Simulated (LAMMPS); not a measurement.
## Rb$_{2}$BrF: geometry relaxation

System: Rb$_{2}$BrF (4 atoms in the cell).
Method: classical potential ffield.eim (style eim) (LAMMPS 22 Jul 2025 update 4).

The structure was built on a prototype by a generator; it need not be a known phase. The geometry comes from this level: r2SCAN.

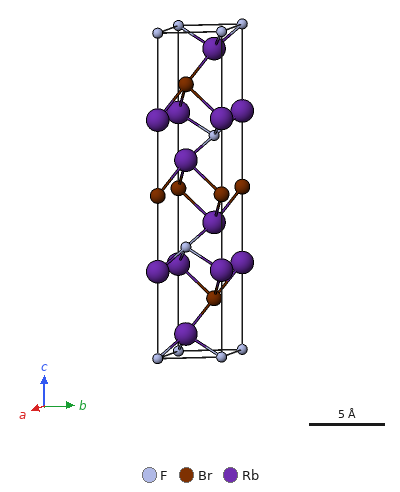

**Figure 1.** The input geometry (ball-and-stick view of the cell 3 times as large as that of the calculation, set on its symmetry axes, seen slightly off an axis). Near neighbours in the crystal (not all of them lie inside the picture): F has 6 Rb at 2.92 Å; Br has 6 Rb at 3.36 Å; Rb has 3 Br at 3.36 Å and 3 F at 2.92 Å.

Results in brief

- outcome: converged
- space group (tolerance 0.01 Å): R-3m (166)
- potential energy: −11.3187 eV
- pressure: 0.00 GPa
- final volume: 126.46 Å³
- final cell: a = 8.121 Å, b = 8.121 Å, c = 8.121 Å, α = 31.06°, β = 31.06°, γ = 31.06°
- hardware: 1 thread of Intel Xeon @ 2.50GHz (Skylake/Cascade Lake), 192 GiB of memory available, shared host
- peak memory: 0.04 GiB

Input
```
units metal
boundary p p p
atom_style charge
read_data data.lmp
pair_style eim
pair_coeff * * F Br Rb ffield.eim F Br Rb
thermo_style custom step pe press pxx pyy pzz pyz pxz pxy vol fmax
thermo_modify format float %.8f
dump 1 all custom 10 dump.lmp id type x y z fx fy fz
dump_modify 1 sort id format float %.8f
thermo 10
fix 1 all box/relax tri 0.0 vmax 0.001
min_style cg
minimize 0.0 1.0e-6 400 4000
minimize 0.0 1.0e-6 400 4000
unfix 1
undump 1
write_dump all custom end.lmp id type x y z modify sort id format float %.8f
run 0
```

File data.lmp
```
crystal

4 atoms
3 atom types

0.0 7.77691655 xlo xhi
0.0 4.20529657 ylo yhi
0.0 3.74074608 zlo zhi
6.54185844 6.54185844 1.92128550 xy xz yz

Masses

1 18.9984
2 79.9040
3 85.4678

Atoms

1 1 0.0 7.77691655 0.00000000 0.00000000
2 2 0.0 10.43031672 3.06329104 1.87037304
3 3 0.0 5.57116979 1.63620290 0.99902678
4 3 0.0 15.28946365 4.49037917 2.74171929
```

Run as:
```bash
lmp -in in.lmp -log none -nocite
```

What the program printed
```
using 1 OpenMP thread(s) per MPI task
Reading data file ...
  triclinic box = (0 0 0) to (7.7769166 4.2052966 3.7407461) with tilt (6.5418584 6.5418584 1.9212855)
WARNING: Triclinic box skew is large. LAMMPS will run inefficiently. (src/src/domain.cpp:221)
  1 by 1 by 1 MPI processor grid
  reading atoms ...
  4 atoms
  read_data CPU = 0.001 seconds
Neighbor list info ...
  max neighbors/atom: 2000, page size: 100000
  master list distance cutoff = 11.282
  ghost atom cutoff = 11.282
  binsize = 5.641, bins = 4 2 1
  1 neighbor lists, perpetual/occasional/extra = 1 0 0
  (1) pair eim, perpetual
      attributes: half, newton on
      pair build: half/bin/atomonly/newton/tri
      stencil: half/bin/3d/tri
      bin: standard
Setting up cg style minimization ...
  Unit style    : metal
  Current step  : 0
WARNING: Energy due to 6 extra global DOFs will be included in minimizer energies
 (src/src/min.cpp:222)
Per MPI rank memory allocation (min/avg/max) = 4.67 | 4.67 | 4.67 Mbytes
   Step         PotEng         Press           Pxx            Pyy            Pzz            Pyz            Pxz            Pxy           Volume          Fmax
         0  -11.12782751 66602.04296022 103082.27028663 49935.21960524 46788.63898877 3063.20175040 10430.00660997 17082.23015718 122.33825942 0.38164623
        10  -11.19541328 30237.87892412 50893.76360807 18340.36261816 21479.51054611 2811.66484201 19127.46489409 25144.70161402 124.68832109 0.62122704
        20  -11.23669674 7749.45498708 24183.01425284 -1606.42636000 671.77706839 3159.89048555 16706.30959565 19332.44656693 126.22699487 0.68326832
        30  -11.26783924 482.11850488 14921.77304415 -6504.09467246 -6971.32285706 2323.04324394 11405.59961680 12447.15979139 126.63684894 0.62411173
        40  -11.29266082 -480.13869718 10016.64851606 -4883.43653839 -6573.62806922 995.88240001 7156.52586604 7656.12277762 126.55179210 0.51015337
        50  -11.30950193 -131.62229976 5175.88467310 -2138.73473646 -3432.01683592 9.75376032 3617.40695602 3732.76841127 126.38750699 0.36334512
        60  -11.31843388 2.51173586 25.22584948 -129.54263567 111.85199377 97.27243233 -7.62616783 -369.64047232 126.39175188 0.07392630
        70  -11.31870823 15.82505679 -1.53741573 31.00857344 18.00401265 -22.38144421 9.09624449 50.55604437 126.46055644 0.00294190
        80  -11.31871014 -5.23320220 -1.48884243 -18.93518704 4.72442287 5.29991917 15.91637957 -9.87013767 126.46297108 0.00080119
        90  -11.31871024 -0.00662610 -0.05997691 1.21189151 -1.17179290 -2.05784350 -3.20608515 -0.98932472 126.46204286 0.00038833
       100  -11.31871026 0.37723647 0.25317054 0.98455859 -0.10601971 -0.84741066 -0.13688201 1.41957719 126.46214892 0.00009660
       110  -11.31871026 -0.89450051 0.61458868 -1.81660623 -1.48148397 0.66437890 -0.33800624 -2.31835350 126.46221906 0.00006280
       120  -11.31871026 0.30640725 -0.28102802 0.19314555 1.00710423 0.01604711 1.12011249 1.07077533 126.46212312 0.00002067
       130  -11.31871026 -0.01720730 0.01202250 -0.06983206 0.00618766 0.05269316 0.07876574 -0.01802911 126.46214402 0.00000443
       140  -11.31871026 -0.00328531 -0.01876693 -0.01653458 0.02544558 0.00417114 0.01178624 -0.02183542 126.46213939 0.00000073
       150  -11.31871026 -0.00323168 -0.00058593 -0.00709455 -0.00201458 0.00179144 -0.00117872 -0.01022406 126.46214083 0.00000028
       152  -11.31871026 0.00156127 -0.00104705 0.00391960 0.00181127 -0.00268449 -0.00118068 0.00385753 126.46214052 0.00000013
Loop time of 0.0202302 on 1 procs for 152 steps with 4 atoms

99.5% CPU use with 1 MPI tasks x 1 OpenMP threads

Minimization stats:
  Stopping criterion = force tolerance
  Energy initial, next-to-last, final =
     -11.1278275133783  -11.3187102623593  -11.3187102623593
  Force two-norm initial, final = 9.9101774 7.8038563e-07
  Force max component initial, final = 7.8711088 5.651896e-07
  Final line search alpha, max atom move = 1 5.651896e-07
  Iterations, force evaluations = 152 246

MPI task timing breakdown:
Section |  min time  |  avg time  |  max time  |%varavg| %total
---------------------------------------------------------------
Pair    | 0.01077    | 0.01077    | 0.01077    |   0.0 | 53.24
Neigh   | 0.00010175 | 0.00010175 | 0.00010175 |   0.0 |  0.50
Comm    | 0.002437   | 0.002437   | 0.002437   |   0.0 | 12.05
Output  | 0.00089045 | 0.00089045 | 0.00089045 |   0.0 |  4.40
Modify  | 0          | 0          | 0          |   0.0 |  0.00
Other   |            | 0.006031   |            |       | 29.81

Nlocal:              4 ave           4 max           4 min
Histogram: 1 0 0 0 0 0 0 0 0 0
Nghost:           1537 ave        1537 max        1537 min
Histogram: 1 0 0 0 0 0 0 0 0 0
Neighs:            271 ave         271 max         271 min
Histogram: 1 0 0 0 0 0 0 0 0 0

Total # of neighbors = 271
Ave neighs/atom = 67.75
Neighbor list builds = 1
Dangerous builds = 0
Setting up cg style minimization ...
  Unit style    : metal
  Current step  : 152
WARNING: Energy due to 6 extra global DOFs will be included in minimizer energies
 (src/src/min.cpp:222)
Per MPI rank memory allocation (min/avg/max) = 5.921 | 5.921 | 5.921 Mbytes
   Step         PotEng         Press           Pxx            Pyy            Pzz            Pyz            Pxz            Pxy           Volume          Fmax
       152  -11.31871026 0.00156127 -0.00104705 0.00391960 0.00181127 -0.00268449 -0.00118069 0.00385753 126.46214052 0.00000013
       153  -11.31871026 0.00001705 -0.00113401 -0.00083124 0.00201640 -0.00058211 0.00122087 -0.00062370 126.46214064 0.00000016
Loop time of 0.000164446 on 1 procs for 1 steps with 4 atoms

55.3% CPU use with 1 MPI tasks x 1 OpenMP threads

Minimization stats:
  Stopping criterion = force tolerance
  Energy initial, next-to-last, final =
     -11.3187102623593  -11.3187102623593  -11.3187102623593
  Force two-norm initial, final = 8.0029012e-07 4.2669565e-07
  Force max component initial, final = 5.901765e-07 2.1053353e-07
  Final line search alpha, max atom move = 1 2.1053353e-07
  Iterations, force evaluations = 1 2

MPI task timing breakdown:
Section |  min time  |  avg time  |  max time  |%varavg| %total
---------------------------------------------------------------
Pair    | 7.2574e-05 | 7.2574e-05 | 7.2574e-05 |   0.0 | 44.13
Neigh   | 0          | 0          | 0          |   0.0 |  0.00
Comm    | 1.8587e-05 | 1.8587e-05 | 1.8587e-05 |   0.0 | 11.30
Output  | 0          | 0          | 0          |   0.0 |  0.00
Modify  | 0          | 0          | 0          |   0.0 |  0.00
Other   |            | 7.329e-05  |            |       | 44.56

Nlocal:              4 ave           4 max           4 min
Histogram: 1 0 0 0 0 0 0 0 0 0
Nghost:           1537 ave        1537 max        1537 min
Histogram: 1 0 0 0 0 0 0 0 0 0
Neighs:            265 ave         265 max         265 min
Histogram: 1 0 0 0 0 0 0 0 0 0

Total # of neighbors = 265
Ave neighs/atom = 66.25
Neighbor list builds = 0
Dangerous builds = 0
WARNING: No fixes with time integration, atoms won't move
Setting up Verlet run ...
  Unit style    : metal
  Current step  : 153
  Time step     : 0.001
Per MPI rank memory allocation (min/avg/max) = 3.545 | 3.545 | 3.545 Mbytes
   Step         PotEng         Press           Pxx            Pyy            Pzz            Pyz            Pxz            Pxy           Volume          Fmax
       153  -11.31871026 0.00001705 -0.00113401 -0.00083124 0.00201640 -0.00058211 0.00122087 -0.00062370 126.46214064 0.00000016
Loop time of 1.617e-06 on 1 procs for 0 steps with 4 atoms

185.5% CPU use with 1 MPI tasks x 1 OpenMP threads

MPI task timing breakdown:
Section |  min time  |  avg time  |  max time  |%varavg| %total
---------------------------------------------------------------
Pair    | 0          | 0          | 0          |   0.0 |  0.00
Neigh   | 0          | 0          | 0          |   0.0 |  0.00
Comm    | 0          | 0          | 0          |   0.0 |  0.00
Output  | 0          | 0          | 0          |   0.0 |  0.00
Modify  | 0          | 0          | 0          |   0.0 |  0.00
Other   |            | 1.617e-06  |            |       |100.00

Nlocal:              4 ave           4 max           4 min
Histogram: 1 0 0 0 0 0 0 0 0 0
Nghost:           1537 ave        1537 max        1537 min
Histogram: 1 0 0 0 0 0 0 0 0 0
Neighs:            265 ave         265 max         265 min
Histogram: 1 0 0 0 0 0 0 0 0 0

Total # of neighbors = 265
Ave neighs/atom = 66.25
Neighbor list builds = 0
Dangerous builds = 0
```

Trajectory as extended XYZ (Å, eV, eV/Å), 18 frames, from step=0 to step=153
```
4
Lattice="7.7769 0.0000 0.0000 6.5419 4.2053 0.0000 6.5419 1.9213 3.7407" Properties=species:S:1:pos:R:3:forces:R:3 step=0 energy=-11.12783 pressure_GPa=6.66
F     0.0000    0.0000    0.0000    0.0000   0.0000   0.0000
Br   10.4303    3.0633    1.8704    0.0000   0.0000   0.0000
Rb    5.5712    1.6362    0.9990   -0.3816  -0.1121  -0.0684
Rb   15.2895    4.4904    2.7417    0.3816   0.1121   0.0684
4
Lattice="7.8547 0.0000 0.0000 6.5859 4.2242 0.0000 6.5764 1.9230 3.7579" Properties=species:S:1:pos:R:3:forces:R:3 step=10 energy=-11.19541 pressure_GPa=3.02
F    -0.0389   -0.0095   -0.0086    0.0000   0.0000   0.0000
Br   10.4696    3.0641    1.8704    0.0000   0.0000   0.0000
Rb    5.5731    1.6321    0.9950   -0.6212  -0.0910  -0.0224
Rb   15.3661    4.4962    2.7458    0.6212   0.0910   0.0224
4
Lattice="7.9194 0.0000 0.0000 6.6630 4.2313 0.0000 6.6468 1.9264 3.7670" Properties=species:S:1:pos:R:3:forces:R:3 step=20 energy=-11.23670 pressure_GPa=0.77
F    -0.0712   -0.0130   -0.0131    0.0000   0.0000   0.0000
Br   10.5433    3.0658    1.8704    0.0000   0.0000   0.0000
Rb    5.5954    1.6310    0.9928   -0.6833  -0.1369  -0.0580
Rb   15.4913    4.5007    2.7480    0.6833   0.1369   0.0580
4
Lattice="7.9686 0.0000 0.0000 6.7401 4.2244 0.0000 6.7240 1.9309 3.7620" Properties=species:S:1:pos:R:3:forces:R:3 step=30 energy=-11.26784 pressure_GPa=0.05
F    -0.0958   -0.0095   -0.0106    0.0000   0.0000   0.0000
Br   10.6205    3.0681    1.8704    0.0000   0.0000   0.0000
Rb    5.6223    1.6332    0.9936   -0.6241  -0.1492  -0.0896
Rb   15.6187    4.5030    2.7472    0.6241   0.1492   0.0896
4
Lattice="8.0179 0.0000 0.0000 6.8150 4.2113 0.0000 6.8018 1.9350 3.7479" Properties=species:S:1:pos:R:3:forces:R:3 step=40 energy=-11.29266 pressure_GPa=-0.05
F    -0.1205   -0.0030   -0.0036    0.0000   0.0000   0.0000
Br   10.6968    3.0702    1.8704    0.0000   0.0000   0.0000
Rb    5.6477    1.6364    0.9962   -0.5102  -0.1249  -0.0887
Rb   15.7459    4.5039    2.7445    0.5102   0.1249   0.0887
4
Lattice="8.0692 0.0000 0.0000 6.8879 4.1981 0.0000 6.8795 1.9369 3.7309" Properties=species:S:1:pos:R:3:forces:R:3 step=50 energy=-11.30950 pressure_GPa=-0.01
F     6.7334    1.9405    3.7358    0.0000   0.0000   0.0000
Br   10.7722    3.0711    1.8704    0.0000   0.0000   0.0000
Rb    5.6709    1.6388    0.9993   -0.3633  -0.0895  -0.0662
Rb   15.8734    4.5034    2.7414    0.3633   0.0895   0.0662
4
Lattice="8.1210 0.0000 0.0000 6.9580 4.1887 0.0000 6.9573 1.9336 3.7156" Properties=species:S:1:pos:R:3:forces:R:3 step=60 energy=-11.31843 pressure_GPa=0.00
F     6.7853    1.9420    3.7282    0.0000   0.0000   0.0000
Br   10.8461    3.0695    1.8704    0.0000   0.0000   0.0000
Rb    5.6874    1.6372    1.0009   -0.0739  -0.0305  -0.0147
Rb   16.0048    4.5018    2.7399    0.0739   0.0305   0.0147
4
Lattice="8.1209 0.0000 0.0000 6.9562 4.1896 0.0000 6.9563 1.9337 3.7169" Properties=species:S:1:pos:R:3:forces:R:3 step=70 energy=-11.31871 pressure_GPa=0.00
F     6.7843    1.9415    3.7288    0.0000   0.0000   0.0000
Br   10.8447    3.0695    1.8704    0.0000   0.0000   0.0000
Rb    5.6838    1.6357    1.0000    0.0005  -0.0029  -0.0012
Rb   16.0056    4.5033    2.7408   -0.0005   0.0029   0.0012
4
Lattice="8.1208 0.0000 0.0000 6.9565 4.1896 0.0000 6.9564 1.9332 3.7170" Properties=species:S:1:pos:R:3:forces:R:3 step=80 energy=-11.31871 pressure_GPa=-0.00
F     6.7845    1.9410    3.7289    0.0000   0.0000   0.0000
Br   10.8449    3.0692    1.8704    0.0000   0.0000   0.0000
Rb    5.6840    1.6352    0.9998    0.0005  -0.0008  -0.0001
Rb   16.0059    4.5033    2.7410   -0.0005   0.0008   0.0001
4
Lattice="8.1208 0.0000 0.0000 6.9565 4.1896 0.0000 6.9565 1.9331 3.7170" Properties=species:S:1:pos:R:3:forces:R:3 step=90 energy=-11.31871 pressure_GPa=-0.00
F     6.7846    1.9410    3.7289    0.0000   0.0000   0.0000
Br   10.8450    3.0692    1.8704    0.0000   0.0000   0.0000
Rb    5.6841    1.6352    0.9998    0.0001  -0.0004  -0.0002
Rb   16.0059    4.5033    2.7410   -0.0001   0.0004   0.0002
4
Lattice="8.1207 0.0000 0.0000 6.9565 4.1896 0.0000 6.9565 1.9331 3.7170" Properties=species:S:1:pos:R:3:forces:R:3 step=100 energy=-11.31871 pressure_GPa=0.00
F     6.7846    1.9409    3.7289    0.0000   0.0000   0.0000
Br   10.8450    3.0692    1.8704    0.0000   0.0000   0.0000
Rb    5.6841    1.6351    0.9998    0.0001  -0.0001   0.0000
Rb   16.0059    4.5033    2.7410   -0.0001   0.0001   0.0000
4
Lattice="8.1207 0.0000 0.0000 6.9565 4.1896 0.0000 6.9565 1.9331 3.7170" Properties=species:S:1:pos:R:3:forces:R:3 step=110 energy=-11.31871 pressure_GPa=-0.00
F     6.7846    1.9409    3.7289    0.0000   0.0000   0.0000
Br   10.8450    3.0692    1.8704    0.0000   0.0000   0.0000
Rb    5.6841    1.6351    0.9998    0.0000  -0.0001   0.0000
Rb   16.0059    4.5033    2.7410    0.0000   0.0001   0.0000
4
Lattice="8.1207 0.0000 0.0000 6.9565 4.1896 0.0000 6.9565 1.9330 3.7170" Properties=species:S:1:pos:R:3:forces:R:3 step=120 energy=-11.31871 pressure_GPa=0.00
F     6.7846    1.9409    3.7289    0.0000   0.0000   0.0000
Br   10.8450    3.0692    1.8704    0.0000   0.0000   0.0000
Rb    5.6841    1.6351    0.9998    0.0000   0.0000   0.0000
Rb   16.0059    4.5033    2.7410    0.0000   0.0000   0.0000
4
Lattice="8.1207 0.0000 0.0000 6.9565 4.1896 0.0000 6.9565 1.9331 3.7170" Properties=species:S:1:pos:R:3:forces:R:3 step=130 energy=-11.31871 pressure_GPa=-0.00
F     6.7846    1.9409    3.7289    0.0000   0.0000   0.0000
Br   10.8450    3.0692    1.8704    0.0000   0.0000   0.0000
Rb    5.6841    1.6351    0.9998    0.0000   0.0000   0.0000
Rb   16.0059    4.5033    2.7410    0.0000   0.0000   0.0000
4
Lattice="8.1207 0.0000 0.0000 6.9565 4.1896 0.0000 6.9565 1.9331 3.7170" Properties=species:S:1:pos:R:3:forces:R:3 step=140 energy=-11.31871 pressure_GPa=-0.00
F     6.7846    1.9409    3.7289    0.0000   0.0000   0.0000
Br   10.8450    3.0692    1.8704    0.0000   0.0000   0.0000
Rb    5.6841    1.6351    0.9998    0.0000   0.0000   0.0000
Rb   16.0059    4.5033    2.7410    0.0000   0.0000   0.0000
4
Lattice="8.1207 0.0000 0.0000 6.9565 4.1896 0.0000 6.9565 1.9331 3.7170" Properties=species:S:1:pos:R:3:forces:R:3 step=150 energy=-11.31871 pressure_GPa=-0.00
F     6.7846    1.9409    3.7289    0.0000   0.0000   0.0000
Br   10.8450    3.0692    1.8704    0.0000   0.0000   0.0000
Rb    5.6841    1.6351    0.9998    0.0000   0.0000   0.0000
Rb   16.0059    4.5033    2.7410    0.0000   0.0000   0.0000
4
Lattice="8.1207 0.0000 0.0000 6.9565 4.1896 0.0000 6.9565 1.9331 3.7170" Properties=species:S:1:pos:R:3:forces:R:3 step=152 energy=-11.31871 pressure_GPa=0.00
F     6.7846    1.9409    3.7289    0.0000   0.0000   0.0000
Br   10.8450    3.0692    1.8704    0.0000   0.0000   0.0000
Rb    5.6841    1.6351    0.9998    0.0000   0.0000   0.0000
Rb   16.0059    4.5033    2.7410    0.0000   0.0000   0.0000
4
Lattice="8.1207 0.0000 0.0000 6.9565 4.1896 0.0000 6.9565 1.9331 3.7170" Properties=species:S:1:pos:R:3:forces:R:3 step=153 energy=-11.31871 pressure_GPa=0.00
F     6.7846    1.9409    3.7289    0.0000   0.0000   0.0000
Br   10.8450    3.0692    1.8704    0.0000   0.0000   0.0000
Rb    5.6841    1.6351    0.9998    0.0000   0.0000   0.0000
Rb   16.0059    4.5033    2.7410    0.0000   0.0000   0.0000
```

Run time: the LAMMPS run behind this (4 atoms in its input) took 0.23 s of wall time on one thread of Intel Xeon Platinum 8259CL (Skylake/Cascade Lake). The machine was shared with other jobs, which can slow a run.
